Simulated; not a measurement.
**As3S2: a trial structure relaxed**

Aim: relax As3S2 from this start, anti-A-type sesquioxide type (P-3m1, No. 164), and see where it ends.

Program: an electronic-structure code. Level of theory: DFT PBE, scalar-relativistic, plane waves, PAW. These are calculated values, not measurements.

1 further run of the same task is left out (it didn't finish).

**1. The starting structure**

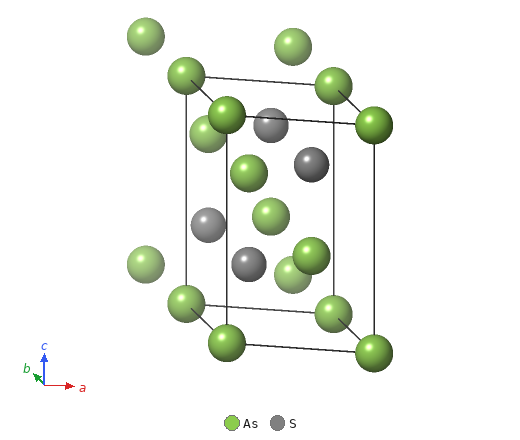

Start, viewed slightly off an axis; arsenic green, sulfur grey. 1×2×1 cells are drawn. Atoms on the faces are drawn again on the opposite ones.

Structure file:

```
As S
1.0
     4.23260    0.00000    0.00000
    -2.11630    3.66554    0.00000
     0.00000    0.00000    6.58524
As S
3 2
Direct
  0.00000 0.00000 0.00000
  0.33333 0.66667 0.64500
  0.66667 0.33333 0.35500
  0.33333 0.66667 0.24500
  0.66667 0.33333 0.75500
```

**2. Probe: one point at the start**

The input, input.yaml:

```yaml
crystal:
  lattice:
    - [4.2325984139, 0.0, 0.0]
    - [-2.1162992069, 3.6655377504, 0.0]
    - [0.0, 0.0, 6.5852356033]
  atoms:
    - { symbol: As, position: [0.0, 0.0, 0.0] }
    - { symbol: As, position: [0.3333333333, 0.6666666667, 0.645] }
    - { symbol: As, position: [0.6666666667, 0.3333333333, 0.355] }
    - { symbol: S, position: [0.3333333333, 0.6666666667, 0.245] }
    - { symbol: S, position: [0.6666666667, 0.3333333333, 0.755] }
basis:
  ecutwfc: 420
kpoints:
  mp_grid: { grid: [6, 6, 4] }
hamiltonian:
  xc: pbe
scf:
  occupations: { method: gaussian, width: 0.1 }
  lower_state_search: "off"
output:
  forces: true
  stress: true
  eigenvalues: true
```

On the command line:

```bash
$ dft run input.yaml --threads 1 --pin off --max-ram 2560MiB --backend cpu --events-out ev --progress --plain --runs-dir out
```

What it wrote (excerpt; [...] marks lines left out):

```text
[...]
SCF converged after 7 iterations
Free energy (F): -16368.656215 eV
[...]
E sigma→0 (E₀):  -16368.644100 eV
Entropy (-TS):   -0.024230 eV (-4.846 meV/atom)
Fermi energy:    9.645314 eV
[...]
--- Forces (eV/Å), atoms counted from 1 ---
  atom   1  As     0.00000000    -0.00000000     0.00000000
  atom   2  As     0.00000000    -0.00000000     0.74112467
  atom   3  As    -0.00000000     0.00000000    -0.74112467
  atom   4  S      0.00000000     0.00000000    -0.95530985
  atom   5  S     -0.00000000    -0.00000000     0.95530985
[...]
--- Stress (GPa, compression-positive) ---
        3.232512       0.000000      -0.000000
        0.000000       3.232512       0.000000
       -0.000000       0.000000       2.016100
  P = ⅓ Tr σ = 2.8270 GPa (28.270 kbar)
--- Band table (eV; the first three rows and the last of 24) ---
[...]
```

Wall time 5.6 s (1 thread of Arm Neoverse V1, shared host); peak memory 0.37 GiB.

Read-out: pressure 2.8 GPa, largest force 0.96 eV/Å, gap on this mesh none (metal). Stress or forces are large, so a loose relaxation on a coarse mesh comes first.

**3. Rough relaxation on the coarse mesh**

Changes to input.yaml since step 2:

```diff
@@ -24 +24,6 @@
   eigenvalues: true
+relax:
+  adjacent_minimum: "off"
+  f_tol: 0.04
+  max_steps: 70
+  cell: { stress_tol: 0.4 }
```

On the command line:

```bash
$ dft run input.yaml --threads 1 --pin off --max-ram 2560MiB --backend cpu --events-out ev --progress --plain --runs-dir out
```

What it wrote:

```text
Warning: RAYON_NUM_THREADS=1 ignored (pool sized by the plan → 1); use --threads N
Engine: dft, aarch64-unknown-linux-gnu
Pseudopotentials: kind: paw
Pseudopotential: As, paw, valence charge 15, recommended cutoff 420 eV (normal), As.paw
Pseudopotential: S, paw, valence charge 6, recommended cutoff 420 eV (normal), S.paw
Functional definition: PBE
  parameter kappa = 0.804
  parameter beta = 0.06672455060314922
  exchange = pbe_x(kappa = kappa, mu = beta*pi^2/3)
  correlation = pbe_c(beta = beta)
Crystal: 5 atoms, lattice volume = 102.168 Å³
Basis set: ecut = 420 eV, 1973 PW (Γ), exchange–correlation on 60×60×90 points (8 copies of the dense FFT grid, shifted against one another)
Bands: 35, of which v1, the nominal top of the filled ones, is band 29 counted from 1 (28 counted from 0)
Symmetry: 12 space group operations
Space group: P-3m1 (ITA 164), of the structure as read, at distance tolerance 4.7e-5 Å
k-points: 24 of 144
Non-local potential: As, projectors of the file, l = 0: 2, l = 1: 2, l = 2: 3, l = 3: 1
Non-local potential: S, projectors of the file, l = 0: 2, l = 1: 2, l = 2: 2
PAW form: soft (Blöchl's): semilocal exchange-correlation on the pseudo side does not see the compensation charge
PAW one-centre angular grid: As, 590 points (default); XC on 64 Gauss nodes
PAW one-centre angular grid: S, 110 points (default); XC on 64 Gauss nodes
Initial density: superposition of atomic densities (neutral atoms: chi_scale 0, normalization atom), corrected by the library's trained network
Initial wavefunctions: pseudopotential atomic-orbital guess
Functional: x = pbe(κ = 0.804, μ = 0.2195149727645171), c = pbe(β = 0.06672455060314922)
SCF iter   1: F=—  HF=-16368.667051 eV  |F-HF|=—  |Δ(HF+E_count)|=         —  Δρ=4.87e-3  dr2=5.00e-2  ethr=1.77e-3  ⟨swp⟩=6.0  Hψ=3352  notcnv=0
preconditioner: auto → LDOS  [metal: Δε(μ)=0.016 eV  Ē_g=8.448 eV  σ=0.100 eV  W_gap=0.09  n_scr=22 (ndim 8)  ℏωp=19.1 eV  f_vac=0.015  D(μ)=5.12/eV (n_scr^D=42)  β→1.0]
SCF iter   2: F=—  HF=-16368.656984 eV  |F-HF|=—  |Δ(HF+E_count)|=   1.01e-2  Δρ=1.44e-3  dr2=3.62e-3  ethr=8.77e-5  ⟨swp⟩=2.1  Hψ=1177  notcnv=0
SCF iter   3: F=—  HF=-16368.656792 eV  |F-HF|=—  |Δ(HF+E_count)|=   1.92e-4  Δρ=9.45e-4  dr2=1.92e-3  ethr=6.36e-6  ⟨swp⟩=2.0  Hψ=1510  notcnv=0
SCF iter   4: F=—  HF=-16368.656188 eV  |F-HF|=—  |Δ(HF+E_count)|=   6.04e-4  Δρ=1.62e-4  dr2=5.77e-5  ethr=3.37e-6  ⟨swp⟩=2.0  Hψ=1510  notcnv=0
SCF iter   5: F=—  HF=-16368.656215 eV  |F-HF|=—  |Δ(HF+E_count)|=   2.75e-5  Δρ=4.42e-5  dr2=4.45e-6  ethr=1.01e-7  ⟨swp⟩=2.0  Hψ=1039  notcnv=0
SCF iter   6: F=—  HF=-16368.656215 eV  |F-HF|=—  |Δ(HF+E_count)|=   9.88e-8  Δρ=1.17e-5  dr2=2.62e-7  ethr=7.81e-9  ⟨swp⟩=2.6  Hψ=1515  notcnv=0
SCF iter   7: F=-16368.656215 eV  HF=-16368.656215 eV  |F-HF|=3.05e-8  |Δ(HF+E_count)|=   6.60e-8  Δρ=3.58e-6  dr2=3.81e-8  ethr=1.75e-10  ⟨swp⟩=7.4  Hψ=3534  notcnv=0
SCF 1 converged in 7 iterations: F = -16368.656215 eV  dr2 = 3.81e-8
relax step   1: F+E_penalty+E_count = -16368.65621502 eV  Δ(F+E_penalty+E_count) = +0.000e0 eV  max|allowed force component| = 9.553e-1 eV/Å  Δτ_max = 0.0000 Å  P = +2.827 GPa  Ω = 102.168 Å³  (7 SCF iters, dr2 threshold 1.00e-7 eV, accepted)
Crystal: 5 atoms, lattice volume = 102.635 Å³
Basis set: ecut = 420 eV, 2019 PW (Γ), exchange–correlation on 60×60×90 points (8 copies of the dense FFT grid, shifted against one another)
Initial density: handed on by an earlier stage of this run
Initial wavefunctions: those handed on with the density
iter 1 solved again at ethr=9.87e-5 eV; its pass at ethr=3.10e-3 eV (dr2=5.63e-2 eV) is discarded
SCF iter   1: F=—  HF=-16369.103567 eV  |F-HF|=—  |Δ(HF+E_count)|=         —  Δρ=6.63e-3  dr2=5.76e-2  ethr=9.87e-5  ⟨swp⟩=1.3  Hψ=4740  notcnv=0
preconditioner: auto → LDOS  [metal: Δε(μ)=0.071 eV  Ē_g=8.328 eV  σ=0.100 eV  W_gap=0.38  n_scr=22 (ndim 8)  ℏωp=19.0 eV  f_vac=0.029  D(μ)=5.19/eV (n_scr^D=42)  β→1.0]
SCF iter   2: F=—  HF=-16369.095794 eV  |F-HF|=—  |Δ(HF+E_count)|=   7.77e-3  Δρ=1.86e-3  dr2=6.18e-3  ethr=9.87e-5  ⟨swp⟩=2.0  Hψ=1017  notcnv=0
SCF iter   3: F=—  HF=-16369.095091 eV  |F-HF|=—  |Δ(HF+E_count)|=   7.03e-4  Δρ=7.30e-4  dr2=1.06e-3  ethr=1.08e-5  ⟨swp⟩=2.5  Hψ=1218  notcnv=0
SCF iter   4: F=—  HF=-16369.094887 eV  |F-HF|=—  |Δ(HF+E_count)|=   2.04e-4  Δρ=2.47e-4  dr2=1.85e-4  ethr=1.86e-6  ⟨swp⟩=2.0  Hψ=1520  notcnv=0
SCF iter   5: F=—  HF=-16369.094860 eV  |F-HF|=—  |Δ(HF+E_count)|=   2.73e-5  Δρ=6.69e-5  dr2=4.39e-6  ethr=3.24e-7  ⟨swp⟩=2.0  Hψ=1531  notcnv=0
SCF iter   6: F=-16369.094861 eV  HF=-16369.094861 eV  |F-HF|=2.21e-7  |Δ(HF+E_count)|=   1.44e-6  Δρ=1.51e-5  dr2=2.92e-7  ethr=8.77e-10  ⟨swp⟩=7.0  Hψ=4281  notcnv=0
SCF 2 converged in 6 iterations: F = -16369.094861 eV  dr2 = 2.92e-7
relax step   2: F+E_penalty+E_count = -16369.09486107 eV  Δ(F+E_penalty+E_count) = -4.386e-1 eV  max|allowed force component| = 5.440e-1 eV/Å  Δτ_max = 0.1754 Å  P = +0.444 GPa  Ω = 102.635 Å³  energy of the carried Pulay correction = -5.175e-5 eV  (6 SCF iters, dr2 threshold 5.00e-7 eV, accepted)
Crystal: 5 atoms, lattice volume = 101.402 Å³
iter 1 solved again at ethr=5.47e-5 eV; its pass at ethr=3.10e-3 eV (dr2=3.12e-2 eV) is discarded
SCF iter   1: F=—  HF=-16369.372818 eV  |F-HF|=—  |Δ(HF+E_count)|=         —  Δρ=5.79e-3  dr2=3.29e-2  ethr=5.47e-5  ⟨swp⟩=2.0  Hψ=4938  notcnv=0
preconditioner: auto → LDOS  [metal: Δε(μ)=0.046 eV  Ē_g=8.465 eV  σ=0.100 eV  W_gap=0.25  n_scr=22 (ndim 8)  ℏωp=19.2 eV  f_vac=0.040  D(μ)=4.08/eV (n_scr^D=34)  β→1.0]
SCF iter   2: F=—  HF=-16369.366923 eV  |F-HF|=—  |Δ(HF+E_count)|=   5.89e-3  Δρ=1.49e-3  dr2=2.38e-3  ethr=5.47e-5  ⟨swp⟩=2.0  Hψ=1253  notcnv=0
SCF iter   3: F=—  HF=-16369.367113 eV  |F-HF|=—  |Δ(HF+E_count)|=   1.90e-4  Δρ=4.98e-4  dr2=7.05e-4  ethr=4.17e-6  ⟨swp⟩=2.0  Hψ=1121  notcnv=0
SCF iter   4: F=—  HF=-16369.366979 eV  |F-HF|=—  |Δ(HF+E_count)|=   1.35e-4  Δρ=2.53e-4  dr2=9.15e-5  ethr=1.24e-6  ⟨swp⟩=2.0  Hψ=1050  notcnv=0
SCF iter   5: F=—  HF=-16369.366914 eV  |F-HF|=—  |Δ(HF+E_count)|=   6.50e-5  Δρ=6.99e-5  dr2=8.43e-6  ethr=1.61e-7  ⟨swp⟩=2.0  Hψ=1156  notcnv=0
SCF iter   6: F=-16369.366912 eV  HF=-16369.366912 eV  |F-HF|=1.56e-7  |Δ(HF+E_count)|=   1.41e-6  Δρ=1.45e-5  dr2=3.82e-7  ethr=8.77e-10  ⟨swp⟩=5.0  Hψ=4362  notcnv=0
SCF 3 converged in 6 iterations: F = -16369.366912 eV  dr2 = 3.82e-7
relax step   3: F+E_penalty+E_count = -16369.36691226 eV  Δ(F+E_penalty+E_count) = -2.721e-1 eV  max|allowed force component| = 5.658e-1 eV/Å  Δτ_max = 0.1950 Å  P = +1.331 GPa  Ω = 101.402 Å³  energy of the carried Pulay correction = +8.546e-5 eV  (6 SCF iters, dr2 threshold 5.00e-7 eV, accepted)
[... from here on, the SCF cycles and remarks between the steps are left out ...]
relax step   4: F+E_penalty+E_count = -16369.61494802 eV  Δ(F+E_penalty+E_count) = -2.480e-1 eV  max|allowed force component| = 4.832e-1 eV/Å  Δτ_max = 0.1951 Å  P = +2.350 GPa  Ω = 102.306 Å³  energy of the carried Pulay correction = -1.528e-5 eV  (6 SCF iters, dr2 threshold 5.00e-7 eV, accepted)
relax step   5: F+E_penalty+E_count = -16370.00643815 eV  Δ(F+E_penalty+E_count) = -3.915e-1 eV  max|allowed force component| = 4.234e-1 eV/Å  Δτ_max = 0.1966 Å  P = +4.307 GPa  Ω = 102.421 Å³  energy of the carried Pulay correction = -2.801e-5 eV  (7 SCF iters, dr2 threshold 5.00e-7 eV, accepted)
relax step   6: F+E_penalty+E_count = -16370.09503637 eV  Δ(F+E_penalty+E_count) = -8.860e-2 eV  max|allowed force component| = 1.056e0 eV/Å  Δτ_max = 0.1579 Å  P = +8.081 GPa  Ω = 102.317 Å³  energy of the carried Pulay correction = -1.657e-5 eV  (8 SCF iters, dr2 threshold 5.00e-7 eV, accepted)
relax step   7: F+E_penalty+E_count = -16370.25197278 eV  Δ(F+E_penalty+E_count) = -1.569e-1 eV  max|allowed force component| = 4.581e-1 eV/Å  Δτ_max = 0.1065 Å  P = -3.113 GPa  Ω = 112.691 Å³  energy of the carried Pulay correction = -1.112e-3 eV  (7 SCF iters, dr2 threshold 5.00e-7 eV, accepted)
relax step   8: F+E_penalty+E_count = -16370.33574801 eV  Δ(F+E_penalty+E_count) = -8.378e-2 eV  max|allowed force component| = 5.790e-2 eV/Å  Δτ_max = 0.0920 Å  P = -0.803 GPa  Ω = 112.253 Å³  energy of the carried Pulay correction = -1.068e-3 eV  (6 SCF iters, dr2 threshold 5.00e-7 eV, accepted)
relax step   9: F+E_penalty+E_count = -16370.34451709 eV  Δ(F+E_penalty+E_count) = -8.769e-3 eV  max|allowed force component| = 1.243e-1 eV/Å  Δτ_max = 0.0179 Å  P = -0.039 GPa  Ω = 110.085 Å³  energy of the carried Pulay correction = -8.473e-4 eV  (5 SCF iters, dr2 threshold 5.00e-7 eV, accepted)
relax step  10: F+E_penalty+E_count = -16370.34758142 eV  Δ(F+E_penalty+E_count) = -3.064e-3 eV  max|allowed force component| = 8.856e-2 eV/Å  Δτ_max = 0.0234 Å  P = -0.056 GPa  Ω = 109.746 Å³  energy of the carried Pulay correction = -8.122e-4 eV  (4 SCF iters, dr2 threshold 5.00e-7 eV, accepted)
relax step  11: F+E_penalty+E_count = -16370.34848350 eV  Δ(F+E_penalty+E_count) = -9.021e-4 eV  max|allowed force component| = 1.193e-1 eV/Å  Δτ_max = 0.0554 Å  P = +0.293 GPa  Ω = 107.180 Å³  energy of the carried Pulay correction = -5.438e-4 eV  (5 SCF iters, dr2 threshold 4.90e-7 eV, accepted)
relax step  12: F+E_penalty+E_count = -16370.35179749 eV  Δ(F+E_penalty+E_count) = -3.314e-3 eV  max|allowed force component| = 3.368e-2 eV/Å  Δτ_max = 0.0310 Å  P = -0.009 GPa  Ω = 108.386 Å³  energy of the carried Pulay correction = -6.707e-4 eV  (5 SCF iters, dr2 threshold 5.00e-7 eV, accepted)
Basis set: ecut = 420 eV, 2065 PW (Γ), exchange–correlation on 64×64×80 points (8 copies of the dense FFT grid, shifted against one another)
Initial wavefunctions: pseudopotential atomic-orbital guess (no wavefunctions were taken with the density)
iter 1 solved again at ethr=6.11e-8 eV; its pass at ethr=3.10e-3 eV (dr2=3.48e-5 eV) is discarded
SCF iter   1: F=—  HF=-16370.364875 eV  |F-HF|=—  |Δ(HF+E_count)|=         —  Δρ=3.36e-4  dr2=1.42e-5  ethr=6.11e-8  ⟨swp⟩=3.0  Hψ=5483  notcnv=0
preconditioner: auto → LDOS  [metal: Δε(μ)=0.073 eV  Ē_g=8.646 eV  σ=0.100 eV  W_gap=0.39  n_scr=22 (ndim 8)  ℏωp=18.5 eV  f_vac=0.073  D(μ)=1.55/eV (n_scr^D=8)  β→1.0]
SCF iter   2: F=—  HF=-16370.364936 eV  |F-HF|=—  |Δ(HF+E_count)|=   6.15e-5  Δρ=5.55e-5  dr2=4.28e-6  ethr=2.50e-8  ⟨swp⟩=2.0  Hψ=1531  notcnv=0
SCF iter   3: F=—  HF=-16370.364923 eV  |F-HF|=—  |Δ(HF+E_count)|=   1.30e-5  Δρ=2.90e-5  dr2=3.39e-7  ethr=7.50e-9  ⟨swp⟩=2.0  Hψ=1530  notcnv=0
SCF iter   4: F=—  HF=-16370.364924 eV  |F-HF|=—  |Δ(HF+E_count)|=   4.48e-7  Δρ=4.39e-6  dr2=6.07e-9  ethr=5.95e-10  ⟨swp⟩=2.0  Hψ=1528  notcnv=0
SCF iter   5: F=-16370.364924 eV  HF=-16370.364924 eV  |F-HF|=8.37e-11  |Δ(HF+E_count)|=   1.23e-8  Δρ=7.57e-7  dr2=5.04e-10  ethr=5.61e-12  ⟨swp⟩=4.4  Hψ=3099  notcnv=0
SCF 13 converged in 5 iterations: F = -16370.364924 eV  dr2 = 5.04e-10
relax step  13: F+E_penalty+E_count = -16370.36492353 eV  Δ(F+E_penalty+E_count) = -1.313e-2 eV  max|allowed force component| = 3.351e-2 eV/Å  Δτ_max = 0.0000 Å  P = +0.207 GPa  Ω = 108.386 Å³  stress off target by 2.18e-1 GPa  SCF on the basis re-selected at this cell (its energy is not comparable with the rows above)  (5 SCF iters)
basis re-selected at this cell: Δ(F+E_penalty+E_count) = -1.313e-2 eV, ΔP = +0.215 GPa vs the last step (what re-selecting the basis moved, of the pressure what is left beyond the Pulay correction that the steps carried, after the strain that the cell walked since its last selection, with what the two solves' SCF thresholds leave and, on support functions, any second-order correction that the steps lacked; it is no measure of the basis error at this ecutwfc). The dense FFT grid was sized anew with the basis: this SCF ran on 32×32×40 points, the steps before it on 30×30×45, so part of this shift can come from that change (see relax.cell in the input reference). This SCF's stress stands 2.18e-1 GPa from its target on what of the cell is left free (relax.cell.stress_tol is 4.00e-1 GPa) and its largest allowed force component is 3.35e-2 eV/Å (relax.f_tol is 4.00e-2 eV/Å): within both
SCF converged after 5 iterations
Free energy (F): -16370.364924 eV
Harris-Foulkes:  -16370.364924 eV  (|F-HF|=8.37e-11)
Internal energy: -16370.357185 eV  (E = F + TS)
E sigma→0 (E₀):  -16370.361054 eV
Entropy (-TS):   -0.007738 eV (-1.548 meV/atom)
Fermi energy:    8.762661 eV
--- Per-component energies (eV) ---
  E_band       = -775.751815
  E_kinetic    = 514.072048
  E_local      = -6151.635089  (includes V_loc(G=0)·N_el)
  E_nonlocal   = -1954.775800
  E_hartree    = 3266.537291
  E_xc         = -429.432192
  E_vxc        = -409.092862  (∫ρ·V_xc dr)
  E_paw        = -6701.892890  (= ΣΔE_a)
  E_vpaw       = 692.605440  (= ΣTr[D̂ρ^β])
  E_aug_tail   = 0.000026  (compensation charges beyond the density's cutoff)
  E_ewald      = -4913.230578
  E_smearing   = -0.007738  (= −TS)
  E_closure    = -0.000000  (closes the sum)
  Σ components = -16370.364924   (vs F -16370.364924, Δ=0.00e0)
--- Forces (eV/Å), atoms counted from 1 ---
  atom   1  As     0.00000000     0.00000000     0.00000000
  atom   2  As     0.00000000     0.00000000    -0.03350795
  atom   3  As    -0.00000000    -0.00000000     0.03350795
  atom   4  S      0.00000000     0.00000000     0.02382581
  atom   5  S     -0.00000000    -0.00000000    -0.02382581
  max |Σ_I F_I| component: 6.94e-18 eV/Å
--- Stress (GPa, compression-positive) ---
        0.201250       0.000000      -0.000000
        0.000000       0.201250       0.000000
       -0.000000       0.000000       0.217681
  P = ⅓ Tr σ = 0.2067 GPa (2.067 kbar)
--- Band table (eV; the first three rows and the last of 24) ---
  k-point 0: bands = ["-27.8097", "-27.8079", "-27.8072", "-27.8072", "-27.8047", "-27.8047", "-27.8045", "-27.8045", "-27.8035", "-27.8035", "-27.6702", "-27.6702", "-27.5760", "-27.5760", "-27.5474", "-7.2809", "-4.4443", "-2.0542", "-1.1162", "0.8299", "2.3791", "3.2002", "3.2002", "4.4328", "4.4328", "5.0521", "6.0107", "6.0107", "8.3468", "9.3844", "9.3844", "12.1252", "12.2036", "12.2036", "13.6821"]
  k-point 1: bands = ["-27.8096", "-27.8079", "-27.8071", "-27.8071", "-27.8049", "-27.8049", "-27.8046", "-27.8046", "-27.8035", "-27.8035", "-27.6702", "-27.6702", "-27.5760", "-27.5760", "-27.5474", "-7.1748", "-4.6416", "-2.2330", "-1.0686", "0.5043", "3.2737", "3.3276", "3.3276", "4.4562", "4.4562", "5.7423", "5.7423", "5.9550", "8.1264", "9.0299", "9.0299", "9.9932", "12.4876", "12.4917", "12.4917"]
  k-point 2: bands = ["-27.8094", "-27.8080", "-27.8070", "-27.8070", "-27.8050", "-27.8050", "-27.8046", "-27.8046", "-27.8035", "-27.8035", "-27.6702", "-27.6702", "-27.5760", "-27.5760", "-27.5473", "-7.0499", "-4.8747", "-2.2617", "-1.1623", "0.2665", "3.4890", "3.4890", "4.4532", "4.4532", "4.7183", "5.4861", "5.4861", "6.6168", "7.7940", "8.5833", "8.7286", "8.7286", "10.9293", "12.7357", "12.7357"]
  k-point 23: bands = ["-27.8088", "-27.8088", "-27.8065", "-27.8053", "-27.8053", "-27.8047", "-27.8047", "-27.8043", "-27.8042", "-27.8035", "-27.6704", "-27.6704", "-27.5764", "-27.5764", "-27.5470", "-5.4422", "-5.4422", "-2.6569", "-2.4631", "-2.4631", "3.2664", "4.4652", "5.0146", "5.0146", "5.5831", "5.5831", "7.9038", "7.9038", "8.8051", "9.0106", "9.0106", "10.6998", "11.3404", "11.3404", "12.0392"]
--- Relaxed structure (12 steps of the walk, 12 accepted, 1 SCFs on fresh bases) ---
  F+E_penalty+E_count = -16370.36492353 eV   max|allowed force component| = 3.351e-2 eV/Å   (the final SCF, on the basis selected at the relaxed cell)
  cell:  # Å, volume = 108.3859 Å³
    - [4.7815319029617225, -3.261137860671729e-11, -1.0593994732097364e-17]
    - [-2.390765951452619, 4.140928096986907, 1.0593994732139089e-17]
    - [-1.6482534951136133e-17, 9.516195991190643e-18, 5.47404144081855]
  atoms:
    - { symbol: As, position: [-8.687932151554918e-35, -7.83963545551751e-34, 5.2685236504142615e-20] }
    - { symbol: As, position: [0.33333333333333326, 0.6666666666666665, 0.7773753979576988] }
    - { symbol: As, position: [0.6666666666666665, 0.33333333333333326, 0.2226246020423012] }
    - { symbol: S, position: [0.33333333333333326, 0.6666666666666665, 0.21208931709553622] }
    - { symbol: S, position: [0.6666666666666665, 0.33333333333333326, 0.7879106829044639] }
```

Run time: 86 s. Hardware: 1 thread of Arm Neoverse V1, shared host; peak memory 0.39 GiB.

Relaxation path:

| step | E - E(step 1) (eV/cell) | largest force component (eV/Å) | pressure (GPa) | volume (Å³) |
| --- | --- | --- | --- | --- |
| 1 | 0.0000 | 0.9553 | 2.83 | 102.17 |
| 2 | -0.4386 | 0.5440 | 0.44 | 102.63 |
| 3 | -0.7107 | 0.5658 | 1.33 | 101.40 |
| 4 | -0.9587 | 0.4832 | 2.35 | 102.31 |
| 5 | -1.3502 | 0.4234 | 4.31 | 102.42 |
| 6 | -1.4388 | 1.0565 | 8.08 | 102.32 |
| 7 | -1.5958 | 0.4581 | -3.11 | 112.69 |
| 8 | -1.6795 | 0.0579 | -0.80 | 112.25 |
| 9 | -1.6883 | 0.1243 | -0.04 | 110.09 |
| 10 | -1.6914 | 0.0886 | -0.06 | 109.75 |
| 11 | -1.6923 | 0.1193 | 0.29 | 107.18 |
| 12 | -1.6956 | 0.0337 | -0.01 | 108.39 |
| 13 | -1.7087 | 0.0335 | 0.21 | 108.39 |

Step 1 is the start. Step 13 repeats the geometry before it on a plane-wave basis chosen anew for that cell, so its energy need not be comparable with the rows above.

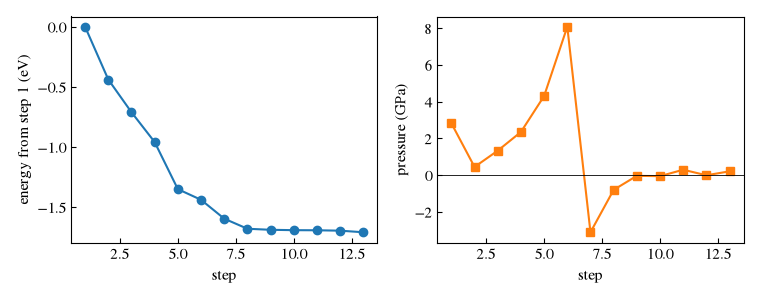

Energy and pressure along the relaxation.

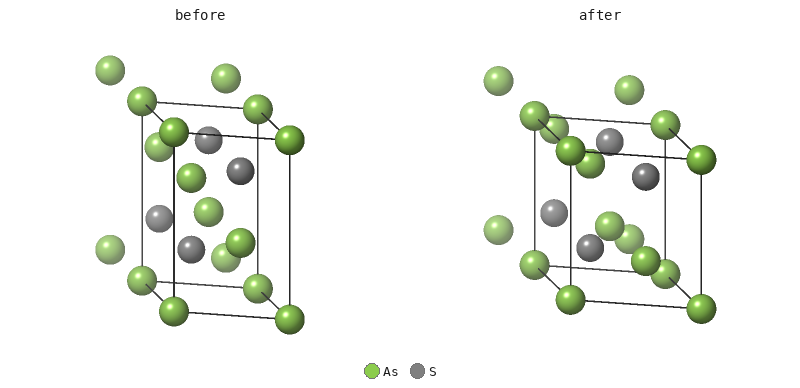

Before and after, at one scale.

|  | before | after | change |
| --- | --- | --- | --- |
| a (Å) | 4.233 | 4.782 | +13.0 % |
| b (Å) | 4.233 | 4.782 | +13.0 % |
| c (Å) | 6.585 | 5.474 | -16.9 % |
| volume (Å³/atom) | 20.43 | 21.68 | +6.1 % |
| shortest distance (Å) | 2.549 | 2.380 | -6.6 % |
| space group (0.01 Å) | P-3m1 | P-3m1 | same |

Forces and stress were held to the start's 12 operations: a distortion of lower symmetry was not tested.

(Part 1 of 3 ends here.)
